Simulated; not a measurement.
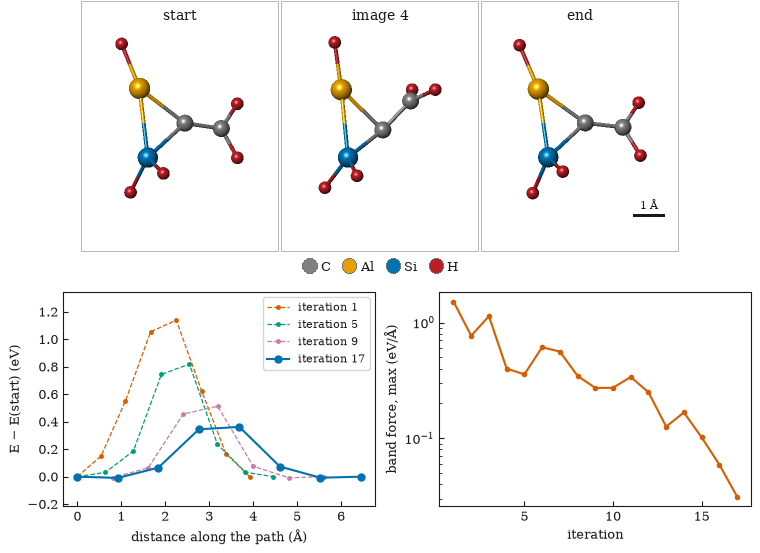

A search for the minimum-energy path of C₂H₅AlSi by the nudged elastic band. Images are numbered from 0 (start) to 7 (end). The plot follows the band through its iterations. A ball-and-stick model, seen at a tilt.

Computed with RKS PBE/def2-SVP. Run with 6 movable images; no climbing image; force threshold 0.05 eV/Å; iteration limit 60; starting path by image-dependent pair potential.

Q: Did the band converge, and can the barrier be trusted?

A: The run is converged, with reservations. The band converged in 17 iterations. The largest component of the band force went from 1.5 to 0.031 eV/Å. No image climbed, so unless symmetry puts the highest image on the saddle point, the true maximum along this path can be higher. The first iteration put the highest image at 1.14 eV. The two ends have the same energy, and the highest point, image 4, lies 0.36 eV above the start. Image 1 lies below both ends, at −0.01 eV, which points to an intermediate minimum that so few images don't resolve.

The run took 3.9 min on 1 thread of Arm Neoverse V2, with other jobs on the host, peak memory 0.12 GiB.
